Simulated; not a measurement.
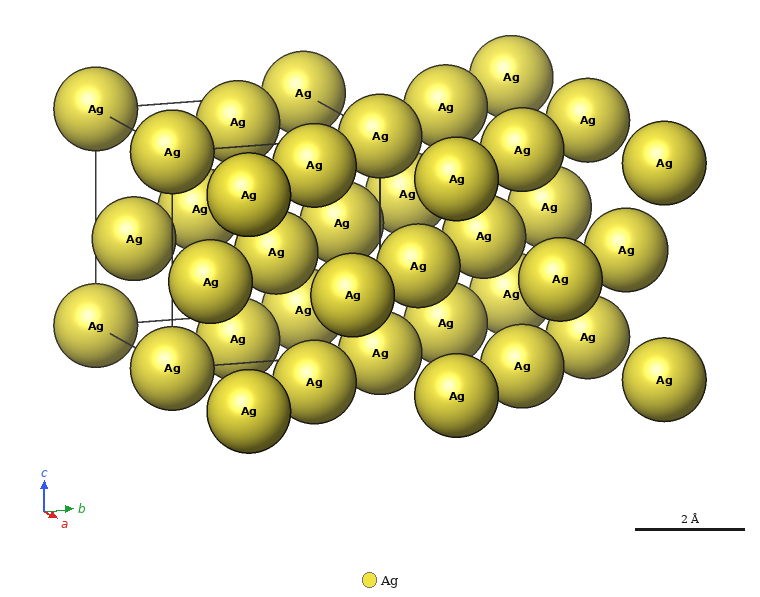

*The structure as given in the input (spheres-only view of the cell 4 times as large as that of the calculation, set on its symmetry axes, repeated 2 × 2 × 1, seen slightly off an axis).*

Ag: geometry relaxation

- system: Ag (Fm-3m, 1 atom in the cell)
- method: DFT, LDA, PAW with the program's default frozen-core files, scalar-relativistic, no spin polarisation

The structure was built on a prototype by a generator; it need not be a known phase. It belongs to a series of runs on one base structure; here: bulk cell relaxed.

### The input
```yaml
crystal:
  lattice:
    - [0.0, 2.0428264039, 2.0428264039]
    - [2.0428264039, 0.0, 2.0428264039]
    - [2.0428264039, 2.0428264039, 0.0]
  atoms:
    - { symbol: Ag, position: [0.0, 0.0, 0.0] }
kpoints:
  mp_grid: { grid: [18, 18, 18] }
scf:
  occupations: { method: fermi_dirac, width: 0.1 }
hamiltonian:
  xc: lda
  pseudopotentials: { kind: paw }
output:
  forces: true
  stress: true
relax:
  f_tol: 0.005
  max_steps: 40
  cell: {}
```

Launched with:
```bash
dft run input.yaml --threads 2 --pin off --max-ram 4096MiB --backend cpu --events-out ev --progress --plain --runs-dir out
```

### What the program printed
```
Engine: dft, x86_64-unknown-linux-gnu
Pseudopotentials: kind: paw
Pseudopotential: Ag, paw, valence charge 19, recommended cutoff 420 eV (normal), Ag.paw
Functional definition: SPW92
  exchange = slater_x
  correlation = pw_c
Crystal: 1 atoms, lattice volume = 17.050 Å³
Basis set: ecut = 420 eV, 331 PW (Γ)
Bands: 14, of which v1, the nominal top of the filled ones, is band 10 counted from 1 (9 counted from 0)
Symmetry: 48 space group operations
Space group: Fm-3m (ITA 225), of the structure as read, at distance tolerance 2.6e-5 Å
k-points: 195 of 5832
Non-local potential: Ag, projectors of the file, l = 0: 3, l = 1: 2, l = 2: 2, l = 3: 1
PAW form: soft (Blöchl's): semilocal exchange-correlation on the pseudo side does not see the compensation charge
PAW frozen core: Ag, regenerated for the run's functional, and the local potential with it (the file was generated under x = pbe(κ = 0.804, μ = 0.2195149727645171), c = pbe(β = 0.06672455060314922))
PAW one-centre angular grid: Ag, 590 points (default); XC on 64 Gauss nodes
Initial density: superposition of atomic densities (neutral atoms: chi_scale 0, normalization atom), corrected by the library's trained network
Initial wavefunctions: pseudopotential atomic-orbital guess
Functional: x = slater, c = lda
SCF iter   1: F=—  HF=-7458.141928 eV  |F-HF|=—  |Δ(HF+E_count)|=         —  Δρ=1.39e-2  dr2=2.80e-2  ethr=1.77e-3  ⟨swp⟩=4.6  Hψ=13497  notcnv=0
preconditioner: auto → none  [metal: Δε(μ)=0.174 eV  Ē_g=16.072 eV  σ=0.100 eV  W_gap=0.40  n_scr=8 (ndim 8)  ℏωp=29.8 eV  f_vac=0.000  D(μ)=0.22/eV (n_scr^D=0)  sad-step TF]
SCF iter   2: F=—  HF=-7458.134018 eV  |F-HF|=—  |Δ(HF+E_count)|=   7.91e-3  Δρ=4.36e-3  dr2=2.07e-3  ethr=1.47e-4  ⟨swp⟩=1.8  Hψ=4711  notcnv=0
SCF iter   3: F=—  HF=-7458.133342 eV  |F-HF|=—  |Δ(HF+E_count)|=   6.75e-4  Δρ=1.36e-3  dr2=7.38e-5  ethr=1.09e-5  ⟨swp⟩=2.4  Hψ=3691  notcnv=0
SCF iter   4: F=—  HF=-7458.133333 eV  |F-HF|=—  |Δ(HF+E_count)|=   8.99e-6  Δρ=1.68e-4  dr2=1.36e-6  ethr=3.88e-7  ⟨swp⟩=2.8  Hψ=4540  notcnv=0
iter 5 did not close the SCF: its close was put off for the readings that it lacked (scf_convergence_deferred on its scf_iter line)
SCF iter   5: F=-7458.133334 eV  HF=-7458.133334 eV  |F-HF|=1.40e-9  |Δ(HF+E_count)|=   4.35e-7  Δρ=8.95e-6  dr2=4.87e-9  ethr=7.14e-9  ⟨swp⟩=2.3  Hψ=4488  notcnv=0
SCF iter   6: F=-7458.133334 eV  HF=-7458.133334 eV  |F-HF|=1.31e-10  |Δ(HF+E_count)|=  8.73e-11  Δρ=1.04e-6  dr2=1.54e-10  ethr=2.56e-11  ⟨swp⟩=1.2  Hψ=8163  notcnv=0
SCF 1 converged in 6 iterations: F = -7458.133334 eV  dr2 = 1.54e-10
  greatest PAW one-centre occupation: 1.002 electrons in one spin orbital (limit 2), on the Ag atom at site 0 (counted from 0), in its partial waves of l = 0
relax step   1: F+E_penalty+E_count = -7458.13333391 eV  Δ(F+E_penalty+E_count) = +0.000e0 eV  max|allowed force component| = 0.000e0 eV/Å  Δτ_max = 0.0000 Å  P = -7.272 GPa  Ω = 17.050 Å³  (6 SCF iters, dr2 threshold 1.00e-7 eV, accepted)
Crystal: 1 atoms, lattice volume = 15.080 Å³
Basis set: ecut = 420 eV, 283 PW (Γ)
Initial density: handed on by an earlier stage of this run
Initial wavefunctions: those handed on with the density
iter 1 solved again at ethr=1.36e-4 eV; its pass at ethr=3.10e-3 eV (dr2=2.58e-2 eV) is discarded
SCF iter   1: F=—  HF=-7458.139524 eV  |F-HF|=—  |Δ(HF+E_count)|=         —  Δρ=1.28e-2  dr2=2.59e-2  ethr=1.36e-4  ⟨swp⟩=1.0  Hψ=18352  notcnv=0
preconditioner: auto → none  [metal: Δε(μ)=0.051 eV  Ē_g=17.371 eV  σ=0.100 eV  W_gap=0.12  n_scr=8 (ndim 8)  ℏωp=31.7 eV  f_vac=0.000  D(μ)=0.24/eV (n_scr^D=0)]
SCF iter   2: F=—  HF=-7458.132859 eV  |F-HF|=—  |Δ(HF+E_count)|=   6.66e-3  Δρ=7.25e-3  dr2=3.94e-3  ethr=1.36e-4  ⟨swp⟩=2.1  Hψ=4697  notcnv=0
SCF iter   3: F=—  HF=-7458.131542 eV  |F-HF|=—  |Δ(HF+E_count)|=   1.32e-3  Δρ=2.15e-3  dr2=2.97e-4  ethr=2.08e-5  ⟨swp⟩=2.5  Hψ=4476  notcnv=0
SCF iter   4: F=—  HF=-7458.131428 eV  |F-HF|=—  |Δ(HF+E_count)|=   1.14e-4  Δρ=1.50e-4  dr2=1.02e-6  ethr=1.56e-6  ⟨swp⟩=2.1  Hψ=3343  notcnv=0
SCF iter   5: F=—  HF=-7458.131415 eV  |F-HF|=—  |Δ(HF+E_count)|=   1.35e-5  Δρ=2.12e-5  dr2=4.33e-8  ethr=5.26e-10  ⟨swp⟩=4.0  Hψ=9032  notcnv=0
SCF iter   6: F=-7458.131415 eV  HF=-7458.131415 eV  |F-HF|=1.38e-10  |Δ(HF+E_count)|=   6.33e-9  Δρ=1.76e-6  dr2=2.12e-10  ethr=2.28e-10  ⟨swp⟩=1.4  Hψ=8319  notcnv=0
SCF 2 converged in 6 iterations: F = -7458.131415 eV  dr2 = 2.12e-10
relax step   2: F+E_penalty+E_count = -7458.13141454 eV  Δ(F+E_penalty+E_count) = +1.919e-3 eV  max|allowed force component| = 0.000e0 eV/Å  Δτ_max = 0.0000 Å  P = +9.953 GPa  Ω = 15.080 Å³  energy of the carried Pulay correction = +2.712e-4 eV  (6 SCF iters, dr2 threshold 1.00e-7 eV, rejected (line search))
Crystal: 1 atoms, lattice volume = 16.159 Å³
iter 1 solved again at ethr=4.69e-5 eV; its pass at ethr=3.10e-3 eV (dr2=8.91e-3 eV) is discarded
SCF iter   1: F=—  HF=-7458.160845 eV  |F-HF|=—  |Δ(HF+E_count)|=         —  Δρ=7.15e-3  dr2=9.04e-3  ethr=4.69e-5  ⟨swp⟩=1.0  Hψ=18263  notcnv=0
preconditioner: auto → none  [metal: Δε(μ)=0.197 eV  Ē_g=16.794 eV  σ=0.100 eV  W_gap=0.45  n_scr=8 (ndim 8)  ℏωp=30.6 eV  f_vac=0.000  D(μ)=0.21/eV (n_scr^D=0)]
SCF iter   2: F=—  HF=-7458.158576 eV  |F-HF|=—  |Δ(HF+E_count)|=   2.27e-3  Δρ=4.34e-3  dr2=1.54e-3  ethr=4.69e-5  ⟨swp⟩=2.1  Hψ=3839  notcnv=0
SCF iter   3: F=—  HF=-7458.158084 eV  |F-HF|=—  |Δ(HF+E_count)|=   4.92e-4  Δρ=1.28e-3  dr2=1.23e-4  ethr=8.12e-6  ⟨swp⟩=2.4  Hψ=4129  notcnv=0
SCF iter   4: F=—  HF=-7458.158037 eV  |F-HF|=—  |Δ(HF+E_count)|=   4.71e-5  Δρ=1.11e-4  dr2=6.62e-7  ethr=6.47e-7  ⟨swp⟩=2.0  Hψ=3915  notcnv=0
SCF iter   5: F=—  HF=-7458.158031 eV  |F-HF|=—  |Δ(HF+E_count)|=   6.21e-6  Δρ=6.38e-6  dr2=2.50e-9  ethr=3.49e-9  ⟨swp⟩=2.9  Hψ=4598  notcnv=0
SCF iter   6: F=—  HF=-7458.158031 eV  |F-HF|=—  |Δ(HF+E_count)|=   1.04e-9  Δρ=6.66e-7  dr2=2.95e-11  ethr=1.31e-11  ⟨swp⟩=2.0  Hψ=2993  notcnv=0
SCF iter   7: F=-7458.158031 eV  HF=-7458.158031 eV  |F-HF|=9.09e-13  |Δ(HF+E_count)|=  7.28e-12  Δρ=1.60e-8  dr2=1.94e-14  ethr=1.00e-12  ⟨swp⟩=4.9  Hψ=9690  notcnv=0
SCF 3 converged in 7 iterations: F = -7458.158031 eV  dr2 = 1.94e-14
relax step   3: F+E_penalty+E_count = -7458.15803088 eV  Δ(F+E_penalty+E_count) = -2.470e-2 eV  max|allowed force component| = 0.000e0 eV/Å  Δτ_max = 0.0000 Å  P = -1.182 GPa  Ω = 16.159 Å³  energy of the carried Pulay correction = +1.187e-4 eV  (7 SCF iters, accepted)
Crystal: 1 atoms, lattice volume = 16.022 Å³
iter 1 solved again at ethr=6.10e-7 eV; its pass at ethr=3.10e-3 eV (dr2=1.16e-4 eV) is discarded
SCF iter   1: F=—  HF=-7458.158624 eV  |F-HF|=—  |Δ(HF+E_count)|=         —  Δρ=8.90e-4  dr2=1.38e-4  ethr=6.10e-7  ⟨swp⟩=2.2  Hψ=17117  notcnv=0
preconditioner: auto → none  [metal: Δε(μ)=0.188 eV  Ē_g=16.812 eV  σ=0.100 eV  W_gap=0.43  n_scr=8 (ndim 8)  ℏωp=30.8 eV  f_vac=0.000  D(μ)=0.22/eV (n_scr^D=0)]
SCF iter   2: F=—  HF=-7458.158596 eV  |F-HF|=—  |Δ(HF+E_count)|=   2.77e-5  Δρ=5.31e-4  dr2=2.33e-5  ethr=6.10e-7  ⟨swp⟩=2.0  Hψ=3839  notcnv=0
SCF iter   3: F=—  HF=-7458.158572 eV  |F-HF|=—  |Δ(HF+E_count)|=   2.45e-5  Δρ=1.52e-4  dr2=1.68e-6  ethr=1.23e-7  ⟨swp⟩=2.3  Hψ=4083  notcnv=0
SCF iter   4: F=-7458.158571 eV  HF=-7458.158571 eV  |F-HF|=1.23e-9  |Δ(HF+E_count)|=   5.93e-7  Δρ=1.21e-5  dr2=7.48e-9  ethr=5.26e-10  ⟨swp⟩=2.7  Hψ=9675  notcnv=0
SCF 4 converged in 4 iterations: F = -7458.158571 eV  dr2 = 7.48e-9
relax step   4: F+E_penalty+E_count = -7458.15857132 eV  Δ(F+E_penalty+E_count) = -5.404e-4 eV  max|allowed force component| = 0.000e0 eV/Å  Δτ_max = 0.0000 Å  P = -0.033 GPa  Ω = 16.022 Å³  energy of the carried Pulay correction = +1.374e-4 eV  (4 SCF iters, dr2 threshold 1.00e-7 eV, accepted)
Initial wavefunctions: pseudopotential atomic-orbital guess (no wavefunctions were taken with the density)
iter 1 solved again at ethr=1.49e-7 eV; its pass at ethr=3.10e-3 eV (dr2=2.83e-5 eV) is discarded
SCF iter   1: F=—  HF=-7458.158400 eV  |F-HF|=—  |Δ(HF+E_count)|=         —  Δρ=1.10e-4  dr2=3.56e-7  ethr=1.49e-7  ⟨swp⟩=2.4  Hψ=19863  notcnv=0
preconditioner: auto → none  [metal: Δε(μ)=0.191 eV  Ē_g=16.820 eV  σ=0.100 eV  W_gap=0.43  n_scr=8 (ndim 8)  ℏωp=30.8 eV  f_vac=0.000  D(μ)=0.22/eV (n_scr^D=0)]
SCF iter   2: F=—  HF=-7458.158397 eV  |F-HF|=—  |Δ(HF+E_count)|=   3.18e-6  Δρ=4.85e-5  dr2=1.09e-7  ethr=1.87e-9  ⟨swp⟩=2.0  Hψ=4591  notcnv=0
SCF iter   3: F=—  HF=-7458.158397 eV  |F-HF|=—  |Δ(HF+E_count)|=   9.75e-9  Δρ=2.21e-5  dr2=1.57e-8  ethr=5.74e-10  ⟨swp⟩=2.5  Hψ=3781  notcnv=0
SCF iter   4: F=—  HF=-7458.158397 eV  |F-HF|=—  |Δ(HF+E_count)|=   1.88e-9  Δρ=2.33e-6  dr2=1.33e-10  ethr=8.24e-11  ⟨swp⟩=2.0  Hψ=4574  notcnv=0
SCF iter   5: F=-7458.158397 eV  HF=-7458.158397 eV  |F-HF|=9.09e-13  |Δ(HF+E_count)|=  9.55e-11  Δρ=7.38e-8  dr2=4.96e-13  ethr=1.00e-12  ⟨swp⟩=4.5  Hψ=9256  notcnv=0
SCF 5 converged in 5 iterations: F = -7458.158397 eV  dr2 = 4.96e-13
relax step   5: F+E_penalty+E_count = -7458.15839712 eV  Δ(F+E_penalty+E_count) = +1.742e-4 eV  max|allowed force component| = 0.000e0 eV/Å  Δτ_max = 0.0000 Å  P = -0.023 GPa  Ω = 16.022 Å³  stress off target by 2.34e-2 GPa  SCF on the basis re-selected at this cell (its energy is not comparable with the rows above)  (5 SCF iters)
```

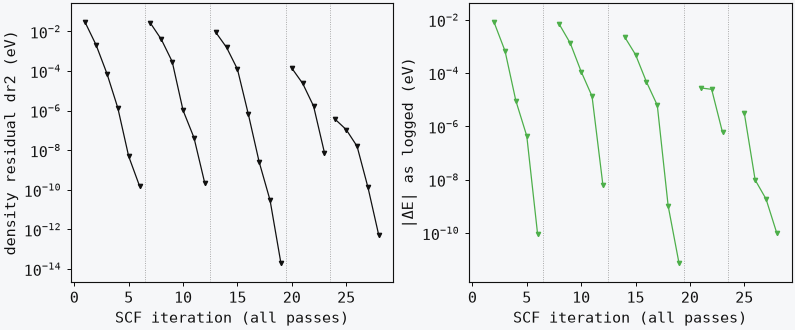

*Convergence of the self-consistent field: density residual dr2 and size of the energy change against the SCF iteration. The dotted lines part the SCF passes of the relaxation: geometry steps, rejected trials and re-solves on a re-selected basis.*

The 5 passes take 4 to 7 iterations each, 28 in all.

```
basis re-selected at this cell: Δ(F+E_penalty+E_count) = +1.742e-4 eV, ΔP = +0.009 GPa vs the last step (what re-selecting the basis moved, of the pressure what is left beyond the Pulay correction that the steps carried, after the strain that the cell walked since its last selection, with what the two solves' SCF thresholds leave and, on support functions, any second-order correction that the steps lacked; it is no measure of the basis error at this ecutwfc). This SCF's stress stands 2.34e-2 GPa from its target on what of the cell is left free (relax.cell.stress_tol is 5.00e-2 GPa) and its largest allowed force component is 0.00e0 eV/Å (relax.f_tol is 5.00e-3 eV/Å): within both
SCF converged after 5 iterations
Free energy (F): -7458.158397 eV
Harris-Foulkes:  -7458.158397 eV  (|F-HF|=9.09e-13)
Internal energy: -7458.150939 eV  (E = F + TS)
E sigma→0 (E₀):  -7458.154668 eV
Entropy (-TS):   -0.007458 eV (-7.458 meV/atom)
Fermi energy:    18.400788 eV
--- Per-component energies (eV) ---
  E_band       = -215.981531
  E_kinetic    = 528.346055
  E_local      = -2100.218822  (includes V_loc(G=0)·N_el)
  E_nonlocal   = 86.191832
  E_hartree    = 958.964585
  E_xc         = -184.325443
  E_vxc        = -235.448575  (∫ρ·V_xc dr)
  E_paw        = -3770.051069  (= ΣΔE_a)
  E_vpaw       = -412.781391  (= ΣTr[D̂ρ^β])
  E_aug_tail   = 0.000244  (compensation charges beyond the density's cutoff)
  E_ewald      = -2977.783128
  E_core_change = 0.724807  (= ΣΔE_core)
  E_smearing   = -0.007458  (= −TS)
  E_closure    = 0.000000  (closes the sum)
  Σ components = -7458.158397   (vs F -7458.158397, Δ=0.00e0)
--- Forces (eV/Å), atoms counted from 1 ---
  atom   1  Ag    -0.00000000     0.00000000     0.00000000
  max |Σ_I F_I| component: 3.08e-32 eV/Å
--- Stress (GPa, compression-positive) ---
       -0.023421      -0.000000      -0.000000
       -0.000000      -0.023421      -0.000000
       -0.000000      -0.000000      -0.023421
  P = ⅓ Tr σ = -0.0234 GPa (-0.234 kbar)
--- Relaxed structure (4 steps of the walk, 3 accepted, 1 SCFs on fresh bases) ---
  F+E_penalty+E_count = -7458.15839712 eV   max|allowed force component| = 0.000e0 eV/Å   (the final SCF, on the basis selected at the relaxed cell)
  cell:  # Å, volume = 16.0224 Å³
    - [1.751533037630775e-35, 2.0009314982043165, 2.0009314982043165]
    - [2.0009314982043165, 5.413833883628648e-35, 2.0009314982043165]
    - [2.0009314982043165, 2.0009314982043165, 9.912090907742202e-35]
  atoms:
    - { symbol: Ag, position: [0.0, 0.0, 0.0] }
```

### Trajectory as extended XYZ (Å, eV, eV/Å), 5 frames, from step=1 to step=5
```
1
Lattice="0.0000 2.0428 2.0428 2.0428 0.0000 2.0428 2.0428 2.0428 0.0000" Properties=species:S:1:pos:R:3:forces:R:3 step=1 energy=-7458.13333 pressure_GPa=-7.27
Ag    0.0000    0.0000    0.0000    0.0000   0.0000   0.0000
1
Lattice="0.0000 1.9609 1.9609 1.9609 0.0000 1.9609 1.9609 1.9609 0.0000" Properties=species:S:1:pos:R:3:forces:R:3 step=2 energy=-7458.13141 pressure_GPa=9.95 accepted=F
Ag    0.0000    0.0000    0.0000    0.0000   0.0000   0.0000
1
Lattice="0.0000 2.0066 2.0066 2.0066 0.0000 2.0066 2.0066 2.0066 0.0000" Properties=species:S:1:pos:R:3:forces:R:3 step=3 energy=-7458.15803 pressure_GPa=-1.18
Ag    0.0000    0.0000    0.0000    0.0000   0.0000   0.0000
1
Lattice="0.0000 2.0009 2.0009 2.0009 0.0000 2.0009 2.0009 2.0009 0.0000" Properties=species:S:1:pos:R:3:forces:R:3 step=4 energy=-7458.15857 pressure_GPa=-0.03
Ag    0.0000    0.0000    0.0000    0.0000   0.0000   0.0000
1
Lattice="0.0000 2.0009 2.0009 2.0009 0.0000 2.0009 2.0009 2.0009 0.0000" Properties=species:S:1:pos:R:3:forces:R:3 step=5 energy=-7458.15840 pressure_GPa=-0.02
Ag    0.0000    0.0000    0.0000    0.0000   0.0000   0.0000
```

### Key numbers

| quantity | value |
| --- | --- |
| outcome | converged |
| space group (tolerance 0.01 Å) | Fm-3m (225) |
| electrons treated | 19 |
| free energy | −7458.1584 eV |
| Fermi energy | 18.401 eV |
| pressure | −0.02 GPa |
| final volume | 16.02 Å³ |
| largest force (length of the vector) at the end | under 0.001 eV/Å |
| final cell | a = 2.830 Å, b = 2.830 Å, c = 2.830 Å, α = 60.00°, β = 60.00°, γ = 60.00° |
| hardware | 2 threads of Intel Xeon (Sapphire Rapids), 32 GiB of memory available, shared host |
| wall time | 3.5 s (CPU time 6.5 s) |
| peak memory | 0.4 GiB |
